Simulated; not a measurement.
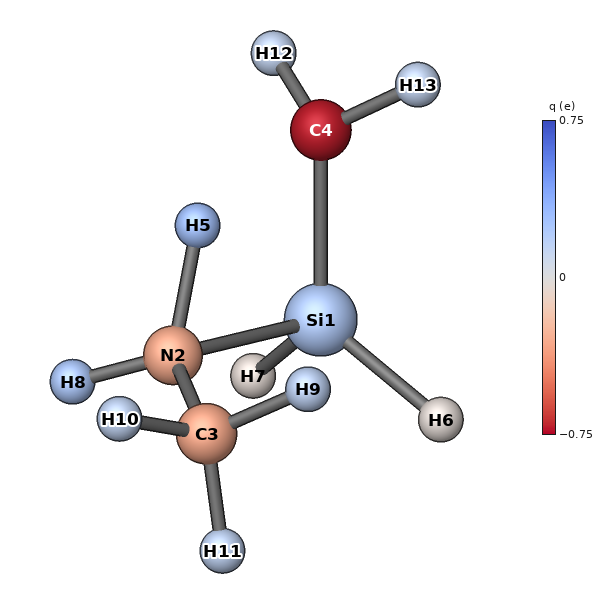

Atoms are coloured by their Mulliken charges. The geometry was computed by a saddle-point search with PBE0-D4/def2-TZVP. Method: RKS PBE0-D4/def2-TZVP.

Give the Mulliken charges atom by atom.

```
atom  value (e)
 Si1       0.21
  N2      −0.30
  C3      −0.31
  C4      −0.71
  H5       0.27
  H6      −0.03
  H7      −0.04
  H8       0.23
  H9       0.15
 H10       0.14
 H11       0.14
 H12       0.13
 H13       0.13
```

Mulliken values depend strongly on the basis set and can even reverse the polarity of a bond.

Timing: a run of the PBE0-D4/def2-TZVP vibrational analysis behind this (13 atoms in its input) took 2.1 min (wall time) on 4 threads of Arm Neoverse V2. The host was shared with other jobs. The program was a development build.
